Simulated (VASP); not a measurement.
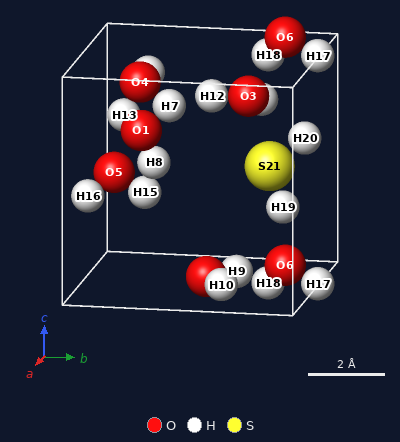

Fig. 1: The starting structure (spheres-only view of the cell of the calculation, seen slightly off an axis; atoms are numbered from 1 in the order of the input).

# Run report: H$_{14}$SO$_{6}$, molecular dynamics (part 1 of 5)

System: H$_{14}$SO$_{6}$ (disordered cell, 21 atoms in the cell).
Method: Kohn-Sham DFT of a periodic cell, PBE, VASP PAW PBE potentials, recommended, no spin polarisation (VASP 6.6.1).

It belongs to a series of runs on one base structure; here: dynamics from the start.

INCAR
```
SYSTEM = H14SO6
PREC = Accurate ; ENCUT = 520
EDIFF = 1E-5 ; ISMEAR = -1
SIGMA = 0.05 ; LREAL = Auto
LASPH = .TRUE. ; NELM = 100
ALGO = Fast ; ISIF = 2
LWAVE = .FALSE. ; LCHARG = .FALSE.
GGA = PE ; NBANDS = 44
IBRION = 0 ; NSW = 40
POTIM = 0.5 ; TEBEG = 350.0
TEEND = 350.0 ; ISYM = 0
NELMIN = 4 ; RANDOM_SEED = 757576 0 0
MDALGO = 3 ; LANGEVIN_GAMMA = 20 20 20
```

KPOINTS
```
regular mesh
0
G
  1 1 1
  0 0 0
```

POSCAR
```
H14SO6
1.0
    6.2144650000      0.0000000000      0.0000000000
    0.0000000000      6.2144650000      0.0000000000
    0.0000000000      0.0000000000      6.2144650000
O H S
6 14 1
Direct
    0.9130364700      0.3258812900      0.7605143500
    0.8291834800      0.5926441200      0.1126150100
    0.2537340000      0.6629263500      0.7710320200
    0.3414201300      0.2091292600      0.8327199300
    0.2158400700      0.0716912400      0.4009693300
    0.4655118500      0.8637674100      0.0888785800
    0.8466137200      0.4342953300      0.8587183200
    0.8774953600      0.3735115100      0.6140858400
    0.7098276200      0.6994142300      0.1116430500
    0.9581644800      0.6817911700      0.1119765600
    0.1063636500      0.6906377900      0.7243244400
    0.2707902600      0.5063018700      0.7691898100
    0.3628254400      0.1432404500      0.6905653600
    0.1834136900      0.2134724900      0.8389748500
    0.2221139900      0.2058203500      0.3210143300
    0.3098853400     -0.0243290400      0.3154423500
    0.4568080000      1.0031914100      0.0122480700
    0.3807772200      0.7726554500     -0.0121734400
    0.8770697600      0.9336247000      0.4442660400
    0.7795342400      1.0095389000      0.7272865700
    0.7321418400      0.8481647100      0.5855942300
```

Machine: 1 thread of Intel Xeon @ 2.90GHz (Ice Lake), 360 GiB of memory available, shared host.

Launched with:
```bash
cat potpaw_PBE.64/O/POTCAR potpaw_PBE.64/H/POTCAR potpaw_PBE.64/S/POTCAR > POTCAR
mpirun -np 1 vasp_gam > vasp.out
```

OSZICAR
```
N       E                     dE             d eps       ncg     rms          rms(c)
DAV:   1     0.453339805141E+03    0.45334E+03   -0.29563E+04    88   0.115E+03
DAV:   2    -0.571807159419E+02   -0.51052E+03   -0.48580E+03   116   0.279E+02
DAV:   3    -0.107392713760E+03   -0.50212E+02   -0.49957E+02   100   0.938E+01
DAV:   4    -0.108175498534E+03   -0.78278E+00   -0.78085E+00   120   0.131E+01
DAV:   5    -0.108185011912E+03   -0.95134E-02   -0.95023E-02   112   0.139E+00    0.211E+01
RMM:   6    -0.989509380247E+02    0.92341E+01   -0.25414E+01    88   0.200E+01    0.925E+00
RMM:   7    -0.988115286007E+02    0.13941E+00   -0.29025E+00    88   0.627E+00    0.575E+00
RMM:   8    -0.987023743654E+02    0.10915E+00   -0.56431E-01    88   0.387E+00    0.948E-01
RMM:   9    -0.986844049869E+02    0.17969E-01   -0.10039E-01    88   0.116E+00    0.368E-01
RMM:  10    -0.986923266152E+02   -0.79216E-02   -0.54833E-02    88   0.897E-01    0.372E-01
RMM:  11    -0.986897051087E+02    0.26215E-02   -0.77216E-03    88   0.365E-01    0.120E-01
RMM:  12    -0.986897969549E+02   -0.91846E-04   -0.31132E-03    88   0.245E-01    0.575E-02
RMM:  13    -0.986896889535E+02    0.10800E-03   -0.49476E-04    88   0.857E-02    0.899E-03
RMM:  14    -0.986897013793E+02   -0.12426E-04   -0.12699E-04    83   0.350E-02    0.813E-03
RMM:  15    -0.986897018009E+02   -0.42150E-06   -0.12931E-05    62   0.137E-02
      1 T=   351. E= -.97736407E+02 F= -.98689702E+02 E0= -.98689702E+02  EK= 0.95329E+00 SP= 0.00E+00 SK= 0.00E+00
       N       E                     dE             d eps       ncg     rms          rms(c)
DAV:   1    -0.986615830578E+02    0.28118E-01   -0.15170E+00   112   0.640E+00    0.554E-01
RMM:   2    -0.986650187324E+02   -0.34357E-02   -0.40265E-02    88   0.999E-01    0.240E-01
RMM:   3    -0.986649954723E+02    0.23260E-04   -0.32908E-03    88   0.309E-01    0.110E-01
RMM:   4    -0.986650495616E+02   -0.54089E-04   -0.75884E-04    88   0.139E-01    0.392E-02
RMM:   5    -0.986650615479E+02   -0.11986E-04   -0.11668E-04    88   0.551E-02    0.143E-02
RMM:   6    -0.986650621740E+02   -0.62610E-06   -0.22322E-05    65   0.230E-02
      2 T=   357. E= -.97697118E+02 F= -.98665062E+02 E0= -.98665062E+02  EK= 0.96794E+00 SP= 0.00E+00 SK= 0.00E+00
       N       E                     dE             d eps       ncg     rms          rms(c)
DAV:   1    -0.986020378173E+02    0.63024E-01   -0.28765E-02   108   0.183E+00    0.173E-01
RMM:   2    -0.986030533226E+02   -0.10155E-02   -0.10935E-02    88   0.543E-01    0.507E-02
RMM:   3    -0.986030990323E+02   -0.45710E-04   -0.63483E-04    88   0.145E-01    0.474E-02
RMM:   4    -0.986030989293E+02    0.10305E-06   -0.10058E-04    88   0.535E-02    0.240E-02
RMM:   5    -0.986031001615E+02   -0.12323E-05   -0.17053E-05    61   0.216E-02
      3 T=   350. E= -.97653843E+02 F= -.98603100E+02 E0= -.98603100E+02  EK= 0.94926E+00 SP= 0.00E+00 SK= 0.00E+00
       N       E                     dE             d eps       ncg     rms          rms(c)
DAV:   1    -0.985213589309E+02    0.81740E-01   -0.28678E-02   100   0.173E+00    0.152E-01
RMM:   2    -0.985222185563E+02   -0.85963E-03   -0.92045E-03    88   0.514E-01    0.622E-02
RMM:   3    -0.985222675604E+02   -0.49004E-04   -0.55523E-04    88   0.136E-01    0.638E-02
RMM:   4    -0.985222714507E+02   -0.38902E-05   -0.88992E-05    88   0.508E-02
      4 T=   328. E= -.97631997E+02 F= -.98522271E+02 E0= -.98522271E+02  EK= 0.89027E+00 SP= 0.00E+00 SK= 0.00E+00
       N       E                     dE             d eps       ncg     rms          rms(c)
DAV:   1    -0.984494191470E+02    0.72848E-01   -0.36154E-02   100   0.164E+00    0.134E-01
RMM:   2    -0.984501463960E+02   -0.72725E-03   -0.85523E-03    88   0.476E-01    0.606E-02
RMM:   3    -0.984501890423E+02   -0.42646E-04   -0.53284E-04    88   0.133E-01    0.567E-02
RMM:   4    -0.984501880050E+02    0.10374E-05   -0.81586E-05    88   0.488E-02
      5 T=   305. E= -.97622652E+02 F= -.98450188E+02 E0= -.98450188E+02  EK= 0.82754E+00 SP= 0.00E+00 SK= 0.00E+00
       N       E                     dE             d eps       ncg     rms          rms(c)
DAV:   1    -0.984065513298E+02    0.43638E-01   -0.31895E-02   100   0.150E+00    0.128E-01
RMM:   2    -0.984071139985E+02   -0.56267E-03   -0.65336E-03    88   0.416E-01    0.420E-02
RMM:   3    -0.984071475844E+02   -0.33586E-04   -0.43056E-04    88   0.118E-01    0.316E-02
RMM:   4    -0.984071492040E+02   -0.16196E-05   -0.65690E-05    87   0.432E-02
      6 T=   284. E= -.97636240E+02 F= -.98407149E+02 E0= -.98407149E+02  EK= 0.77091E+00 SP= 0.00E+00 SK= 0.00E+00
       N       E                     dE             d eps       ncg     rms          rms(c)
DAV:   1    -0.983986504053E+02    0.84972E-02   -0.29671E-02   112   0.141E+00    0.835E-02
RMM:   2    -0.983991582374E+02   -0.50783E-03   -0.55868E-03    88   0.385E-01    0.469E-02
RMM:   3    -0.983991764226E+02   -0.18185E-04   -0.35784E-04    88   0.107E-01    0.408E-02
RMM:   4    -0.983991744424E+02    0.19802E-05   -0.66041E-05    87   0.415E-02
      7 T=   275. E= -.97652916E+02 F= -.98399174E+02 E0= -.98399174E+02  EK= 0.74626E+00 SP= 0.00E+00 SK= 0.00E+00
       N       E                     dE             d eps       ncg     rms          rms(c)
DAV:   1    -0.984282291297E+02   -0.29053E-01   -0.31745E-02   112   0.149E+00    0.115E-01
RMM:   2    -0.984289654254E+02   -0.73630E-03   -0.77947E-03    88   0.444E-01    0.577E-02
RMM:   3    -0.984289892244E+02   -0.23799E-04   -0.48667E-04    88   0.122E-01    0.444E-02
RMM:   4    -0.984289864948E+02    0.27296E-05   -0.11324E-04    88   0.538E-02    0.171E-02
RMM:   5    -0.984289863862E+02    0.10856E-06   -0.14717E-05    60   0.193E-02
      8 T=   280. E= -.97670242E+02 F= -.98428986E+02 E0= -.98428986E+02  EK= 0.75874E+00 SP= 0.00E+00 SK= 0.00E+00
       N       E                     dE             d eps       ncg     rms          rms(c)
DAV:   1    -0.984656605021E+02   -0.36674E-01   -0.20529E-02   104   0.148E+00    0.897E-02
RMM:   2    -0.984664305876E+02   -0.77009E-03   -0.80004E-03    88   0.451E-01    0.475E-02
RMM:   3    -0.984664573576E+02   -0.26770E-04   -0.45255E-04    88   0.122E-01    0.411E-02
RMM:   4    -0.984664461436E+02    0.11214E-04   -0.94215E-05    88   0.505E-02    0.166E-02
RMM:   5    -0.984664458960E+02    0.24757E-06   -0.11365E-05    60   0.178E-02
      9 T=   284. E= -.97694365E+02 F= -.98466446E+02 E0= -.98466446E+02  EK= 0.77208E+00 SP= 0.00E+00 SK= 0.00E+00
       N       E                     dE             d eps       ncg     rms          rms(c)
DAV:   1    -0.984979163036E+02   -0.31470E-01   -0.31990E-02    96   0.166E+00    0.122E-01
RMM:   2    -0.984989879496E+02   -0.10716E-02   -0.11395E-02    88   0.533E-01    0.547E-02
RMM:   3    -0.984990184282E+02   -0.30479E-04   -0.63315E-04    88   0.143E-01    0.453E-02
RMM:   4    -0.984990043041E+02    0.14124E-04   -0.14442E-04    88   0.614E-02    0.172E-02
RMM:   5    -0.984990043158E+02   -0.11708E-07   -0.15202E-05    61   0.206E-02
     10 T=   293. E= -.97703008E+02 F= -.98499004E+02 E0= -.98499004E+02  EK= 0.79600E+00 SP= 0.00E+00 SK= 0.00E+00
       N       E                     dE             d eps       ncg     rms          rms(c)
DAV:   1    -0.985127940192E+02   -0.13790E-01   -0.24176E-02   112   0.164E+00    0.117E-01
RMM:   2    -0.985137502954E+02   -0.95628E-03   -0.11260E-02    88   0.541E-01    0.571E-02
RMM:   3    -0.985137759235E+02   -0.25628E-04   -0.62414E-04    88   0.141E-01    0.464E-02
RMM:   4    -0.985137599149E+02    0.16009E-04   -0.13463E-04    88   0.590E-02    0.183E-02
RMM:   5    -0.985137595729E+02    0.34197E-06   -0.17984E-05    61   0.219E-02
     11 T=   294. E= -.97716729E+02 F= -.98513760E+02 E0= -.98513760E+02  EK= 0.79703E+00 SP= 0.00E+00 SK= 0.00E+00
       N       E                     dE             d eps       ncg     rms          rms(c)
DAV:   1    -0.985043096672E+02    0.94502E-02   -0.15793E-02   112   0.158E+00    0.151E-01
RMM:   2    -0.985052032448E+02   -0.89358E-03   -0.94699E-03    88   0.490E-01    0.495E-02
RMM:   3    -0.985052302466E+02   -0.27002E-04   -0.52881E-04    88   0.132E-01    0.412E-02
RMM:   4    -0.985052221728E+02    0.80738E-05   -0.10450E-04    88   0.534E-02    0.177E-02
RMM:   5    -0.985052224024E+02   -0.22957E-06   -0.11530E-05    60   0.179E-02
     12 T=   282. E= -.97740455E+02 F= -.98505222E+02 E0= -.98505222E+02  EK= 0.76477E+00 SP= 0.00E+00 SK= 0.00E+00
       N       E                     dE             d eps       ncg     rms          rms(c)
DAV:   1    -0.984811584439E+02    0.24064E-01   -0.36909E-02   112   0.164E+00    0.137E-01
RMM:   2    -0.984821057527E+02   -0.94731E-03   -0.10873E-02    88   0.521E-01    0.575E-02
RMM:   3    -0.984821423230E+02   -0.36570E-04   -0.62109E-04    88   0.139E-01    0.486E-02
RMM:   4    -0.984821301677E+02    0.12155E-04   -0.12649E-04    88   0.577E-02    0.204E-02
RMM:   5    -0.984821309262E+02   -0.75849E-06   -0.15692E-05    61   0.211E-02
     13 T=   272. E= -.97744944E+02 F= -.98482131E+02 E0= -.98482131E+02  EK= 0.73719E+00 SP= 0.00E+00 SK= 0.00E+00
       N       E                     dE             d eps       ncg     rms          rms(c)
DAV:   1    -0.984554275920E+02    0.26703E-01   -0.42691E-02    96   0.162E+00    0.150E-01
RMM:   2    -0.984561746093E+02   -0.74702E-03   -0.92787E-03    88   0.475E-01    0.512E-02
RMM:   3    -0.984562124001E+02   -0.37791E-04   -0.54743E-04    88   0.131E-01    0.434E-02
RMM:   4    -0.984562035890E+02    0.88110E-05   -0.10230E-04    88   0.515E-02    0.158E-02
RMM:   5    -0.984562035529E+02    0.36097E-07   -0.13421E-05    61   0.193E-02
     14 T=   269. E= -.97727359E+02 F= -.98456204E+02 E0= -.98456204E+02  EK= 0.72884E+00 SP= 0.00E+00 SK= 0.00E+00
       N       E                     dE             d eps       ncg     rms          rms(c)
DAV:   1    -0.984333745688E+02    0.22829E-01   -0.35438E-02    96   0.153E+00    0.149E-01
RMM:   2    -0.984340993380E+02   -0.72477E-03   -0.82912E-03    88   0.453E-01    0.453E-02
RMM:   3    -0.984341380767E+02   -0.38739E-04   -0.49742E-04    88   0.126E-01    0.388E-02
RMM:   4    -0.984341331231E+02    0.49536E-05   -0.75591E-05    88   0.455E-02
     15 T=   258. E= -.97734352E+02 F= -.98434133E+02 E0= -.98434133E+02  EK= 0.69978E+00 SP= 0.00E+00 SK= 0.00E+00
       N       E                     dE             d eps       ncg     rms          rms(c)
DAV:   1    -0.984292891871E+02    0.48489E-02   -0.40756E-02   112   0.154E+00    0.160E-01
RMM:   2    -0.984299907602E+02   -0.70157E-03   -0.80118E-03    88   0.446E-01    0.560E-02
RMM:   3    -0.984300271097E+02   -0.36350E-04   -0.50223E-04    88   0.126E-01    0.532E-02
RMM:   4    -0.984300219544E+02    0.51554E-05   -0.76428E-05    88   0.466E-02
     16 T=   248. E= -.97756459E+02 F= -.98430022E+02 E0= -.98430022E+02  EK= 0.67356E+00 SP= 0.00E+00 SK= 0.00E+00
       N       E                     dE             d eps       ncg     rms          rms(c)
DAV:   1    -0.984410478267E+02   -0.11021E-01   -0.36754E-02    96   0.148E+00    0.110E-01
RMM:   2    -0.984416661493E+02   -0.61832E-03   -0.68842E-03    88   0.418E-01    0.522E-02
RMM:   3    -0.984416959358E+02   -0.29787E-04   -0.43209E-04    88   0.118E-01    0.401E-02
RMM:   4    -0.984416976647E+02   -0.17289E-05   -0.70564E-05    88   0.454E-02
     17 T=   254. E= -.97753101E+02 F= -.98441698E+02 E0= -.98441698E+02  EK= 0.68860E+00 SP= 0.00E+00 SK= 0.00E+00
       N       E                     dE             d eps       ncg     rms          rms(c)
DAV:   1    -0.984607891162E+02   -0.19093E-01   -0.35516E-02   112   0.151E+00    0.120E-01
RMM:   2    -0.984614856334E+02   -0.69652E-03   -0.75535E-03    88   0.437E-01    0.593E-02
RMM:   3    -0.984615152800E+02   -0.29647E-04   -0.45975E-04    88   0.122E-01    0.554E-02
RMM:   4    -0.984615108758E+02    0.44043E-05   -0.85681E-05    88   0.492E-02
     18 T=   260. E= -.97756081E+02 F= -.98461511E+02 E0= -.98461511E+02  EK= 0.70543E+00 SP= 0.00E+00 SK= 0.00E+00
       N       E                     dE             d eps       ncg     rms          rms(c)
DAV:   1    -0.984791263769E+02   -0.17611E-01   -0.32009E-02   112   0.157E+00    0.762E-02
RMM:   2    -0.984799247849E+02   -0.79841E-03   -0.84786E-03    88   0.460E-01    0.581E-02
RMM:   3    -0.984799493302E+02   -0.24545E-04   -0.48927E-04    88   0.128E-01    0.530E-02
RMM:   4    -0.984799359974E+02    0.13333E-04   -0.97639E-05    88   0.521E-02    0.227E-02
RMM:   5    -0.984799353130E+02    0.68440E-06   -0.16171E-05    61   0.209E-02
     19 T=   262. E= -.97768249E+02 F= -.98479935E+02 E0= -.98479935E+02  EK= 0.71169E+00 SP= 0.00E+00 SK= 0.00E+00
       N       E                     dE             d eps       ncg     rms          rms(c)
DAV:   1    -0.984813783307E+02   -0.14423E-02   -0.28829E-02   104   0.159E+00    0.830E-02
RMM:   2    -0.984821636711E+02   -0.78534E-03   -0.85096E-03    88   0.470E-01    0.517E-02
RMM:   3    -0.984821847874E+02   -0.21116E-04   -0.51329E-04    88   0.129E-01    0.416E-02
RMM:   4    -0.984821756743E+02    0.91131E-05   -0.10629E-04    88   0.534E-02    0.162E-02
RMM:   5    -0.984821753576E+02    0.31667E-06   -0.12792E-05    61   0.188E-02
     20 T=   269. E= -.97753013E+02 F= -.98482175E+02 E0= -.98482175E+02  EK= 0.72916E+00 SP= 0.00E+00 SK= 0.00E+00
       N       E                     dE             d eps       ncg     rms          rms(c)
DAV:   1    -0.984609388037E+02    0.21237E-01   -0.31769E-02    96   0.163E+00    0.118E-01
RMM:   2    -0.984617914859E+02   -0.85268E-03   -0.99812E-03    88   0.513E-01    0.578E-02
RMM:   3    -0.984618241348E+02   -0.32649E-04   -0.59494E-04    88   0.137E-01    0.436E-02
RMM:   4    -0.984618162703E+02    0.78645E-05   -0.12011E-04    88   0.564E-02    0.165E-02
RMM:   5    -0.984618160708E+02    0.19949E-06   -0.15526E-05    61   0.209E-02
     21 T=   266. E= -.97740526E+02 F= -.98461816E+02 E0= -.98461816E+02  EK= 0.72129E+00 SP= 0.00E+00 SK= 0.00E+00
       N       E                     dE             d eps       ncg     rms          rms(c)
DAV:   1    -0.984250720607E+02    0.36744E-01   -0.23471E-02    96   0.151E+00    0.112E-01
RMM:   2    -0.984257908455E+02   -0.71878E-03   -0.81109E-03    88   0.454E-01    0.485E-02
RMM:   3    -0.984258285043E+02   -0.37659E-04   -0.49044E-04    88   0.126E-01    0.379E-02
RMM:   4    -0.984258236613E+02    0.48431E-05   -0.80150E-05    88   0.475E-02
     22 T=   247. E= -.97755377E+02 F= -.98425824E+02 E0= -.98425824E+02  EK= 0.67045E+00 SP= 0.00E+00 SK= 0.00E+00
       N       E                     dE             d eps       ncg     rms          rms(c)
DAV:   1    -0.983809519619E+02    0.44877E-01   -0.35617E-02    88   0.145E+00    0.116E-01
RMM:   2    -0.983815563869E+02   -0.60443E-03   -0.73093E-03    88   0.437E-01    0.444E-02
RMM:   3    -0.983815996861E+02   -0.43299E-04   -0.45674E-04    88   0.120E-01    0.363E-02
RMM:   4    -0.983816006153E+02   -0.92926E-06   -0.68316E-05    88   0.439E-02
     23 T=   234. E= -.97745078E+02 F= -.98381601E+02 E0= -.98381601E+02  EK= 0.63652E+00 SP= 0.00E+00 SK= 0.00E+00
       N       E                     dE             d eps       ncg     rms          rms(c)
DAV:   1    -0.983513192228E+02    0.30280E-01   -0.48604E-02   104   0.151E+00    0.163E-01
RMM:   2    -0.983518789521E+02   -0.55973E-03   -0.67263E-03    88   0.414E-01    0.584E-02
RMM:   3    -0.983518962842E+02   -0.17332E-04   -0.45463E-04    88   0.117E-01    0.423E-02
RMM:   4    -0.983518909370E+02    0.53472E-05   -0.88222E-05    88   0.470E-02
     24 T=   229. E= -.97729006E+02 F= -.98351891E+02 E0= -.98351891E+02  EK= 0.62288E+00 SP= 0.00E+00 SK= 0.00E+00
       N       E                     dE             d eps       ncg     rms          rms(c)
DAV:   1    -0.983411577380E+02    0.10739E-01   -0.44745E-02    96   0.140E+00    0.145E-01
RMM:   2    -0.983416389562E+02   -0.48122E-03   -0.58236E-03    88   0.385E-01    0.525E-02
RMM:   3    -0.983416606471E+02   -0.21691E-04   -0.38329E-04    88   0.108E-01    0.406E-02
RMM:   4    -0.983416581886E+02    0.24586E-05   -0.69537E-05    88   0.433E-02
     25 T=   221. E= -.97740642E+02 F= -.98341658E+02 E0= -.98341658E+02  EK= 0.60102E+00 SP= 0.00E+00 SK= 0.00E+00
       N       E                     dE             d eps       ncg     rms          rms(c)
DAV:   1    -0.983538567448E+02   -0.12196E-01   -0.35646E-02   104   0.133E+00    0.124E-01
RMM:   2    -0.983543731260E+02   -0.51638E-03   -0.56971E-03    88   0.377E-01    0.537E-02
RMM:   3    -0.983543940208E+02   -0.20895E-04   -0.35416E-04    88   0.105E-01    0.485E-02
RMM:   4    -0.983543908179E+02    0.32029E-05   -0.76577E-05    88   0.448E-02
     26 T=   222. E= -.97752134E+02 F= -.98354391E+02 E0= -.98354391E+02  EK= 0.60226E+00 SP= 0.00E+00 SK= 0.00E+00
       N       E                     dE             d eps       ncg     rms          rms(c)
```

Run time: the PBE dynamics run behind this (21 atoms in its input) needed 10 min of wall time on one MPI rank of Intel Xeon Platinum 8375C (Ice Lake). The machine was shared with other jobs, which can slow a run.
